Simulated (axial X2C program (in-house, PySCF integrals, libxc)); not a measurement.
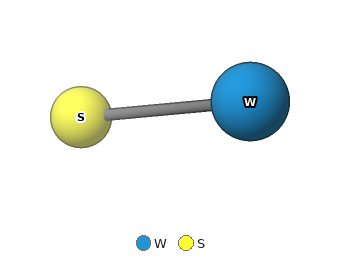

**Figure 1.** The molecule at the reference distance of 2.122 Å.

WS: relativistic diatomic calculation

System: WS, single determinant with M_S = 2 and |Λ| = 1.
Method: PBE0, spin-free X2C-1e, W dyall-cv3z, S dyall-av3z (cores contracted) (axial X2C program (in-house, PySCF integrals, libxc)).

### Input file
```
{"zs": [74, 16], "q": 0, "bas": ["dyall-cv3z", "dyall-av3z"], "levels": ["PBE0", "HF", "r2SCAN0"], "cc": true, "r0": 2.14, "thr": -2.0, "nmax": 110, "npts": 10, "nst": 2, "ntry": 8}
```

The line is the task of a batch: nuclear charges, charge, bases, the levels to run, a first guess of the distance and further settings. This report covers PBE0 without spin-orbit coupling. The log is that of the reference distance 2.122 Å.

Hardware: 1 thread of Arm Neoverse V1, 24 GiB of memory available, shared host.

Launched within a batch (the task file carries these settings):
```bash
python <driver script> task.json out
```

### The program's output
```
spin-free X2C-1e  PBE0
basis functions 247  fitting functions 1209  grid points 5079
iter        total energy     max residual
   1     -16540.106571774     1.91e+01
   2     -16542.702374299     2.25e-02
   3     -16542.684397010     4.43e-02
   4     -16542.723346117     6.51e-03
   5     -16542.724204579     2.56e-03
   6     -16542.724364990     1.71e-03
   7     -16542.724458556     4.42e-04
   8     -16542.724465600     5.06e-05
   9     -16542.724465900     1.99e-05
  10     -16542.724465982     1.27e-05
  11     -16542.724465997     5.87e-06
  12     -16542.724466002     1.08e-06
  13     -16542.724466003     4.05e-07
converged
one-electron -23292.98491474  Coulomb 6809.27268573  exact exchange -87.15097167  xc functional -267.12319639  nuclear repulsion 295.26193107
```

### The points of the curve

```
R (Å)    E (hartree)  dipole (D; origin at the first atom, positive when the second is positive)  highest filled (eV)  lowest empty (eV)
1.846  −16542.666892                                                                       −2.38                −4.49              −2.61
1.931  −16542.700655                                                                       −2.84                −4.69              −2.77
1.995  −16542.715083                                                                       −3.18                −4.85              −2.91
2.058  −16542.722463                                                                       −3.51                −5.00              −3.05
2.122  −16542.724466                                                                       −3.82                −5.13              −3.18
2.196  −16542.721806                                                                       −4.14                −5.28              −3.33
2.271  −16542.715401                                                                       −4.41                −5.40              −3.47
2.366  −16542.703871                                                                       −4.64                −5.51              −3.60
2.483  −16542.687612                                                                       −4.76                −5.62              −3.70
2.652  −16542.664010                                                                       −4.76                −5.74              −3.73
```

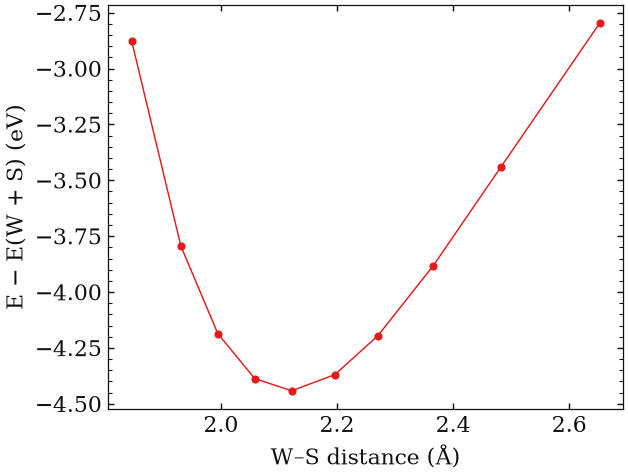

**Figure 2.** Energy at 10 bond lengths, for one set of occupations held fixed; the line joins the points. A polynomial of degree 6 through 9 points gives rₑ = 2.119 Å, ωₑ = 522.3 cm⁻¹, ωₑxₑ = 1.8 cm⁻¹ and Bₑ = 0.1379 cm⁻¹. The minimum lies 4.44 eV below W + S, each computed as one determinant at the same level.

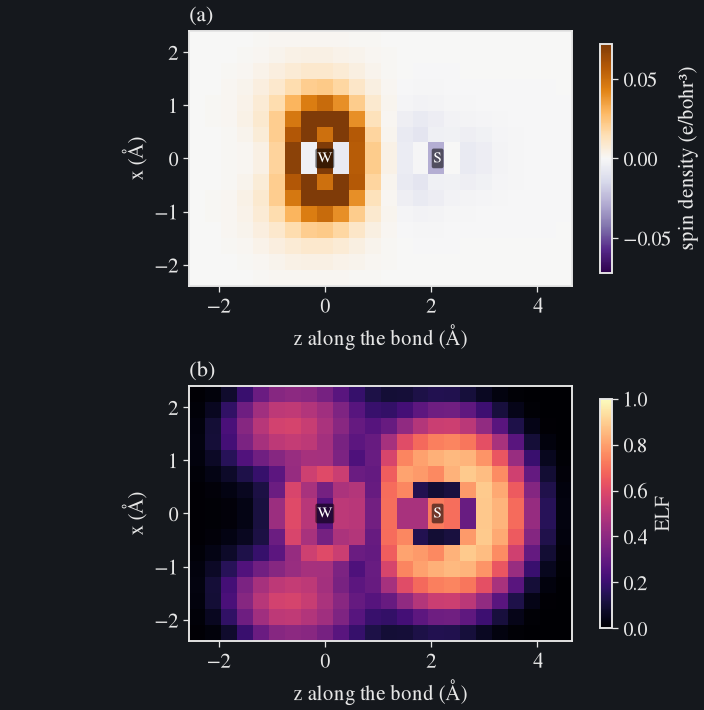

**Figure 3.** (a) spin density; (b) electron localisation function, in a plane that holds the axis, at 2.12 Å, on points 0.3 Å apart (one half computed, the other mirrored); the structure near the nuclei is finer than these points.

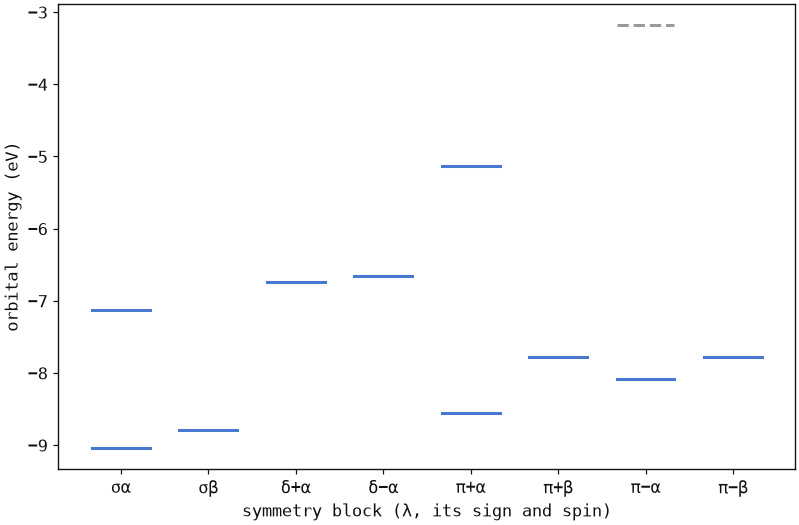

**Figure 4.** Orbital energies near the frontier at 2.12 Å, filled (solid) and empty (dashed); a label such as π−α means λ = −1 and α spin. The highest filled orbital (π+α; 41 % W d, 32 % S p) lies at −5.13 eV, the lowest empty one (π−α; 44 % W d, 25 % S p) at −3.18 eV.

### Key numbers

- outcome: converged
- bond length rₑ: 2.119 Å
- ωₑ: 522.3 cm⁻¹
- energy at the minimum: −16542.72448 hartree
- depth below the fragments: 4.44 eV
- largest ⟨S²⟩ along the curve: 6.73
- wall time: 11 s
- peak memory: 1.1 GiB

### Notes

⟨S²⟩ reaches 6.73 where a pure state of this multiplicity has 6.00, so the determinant is spin-contaminated.
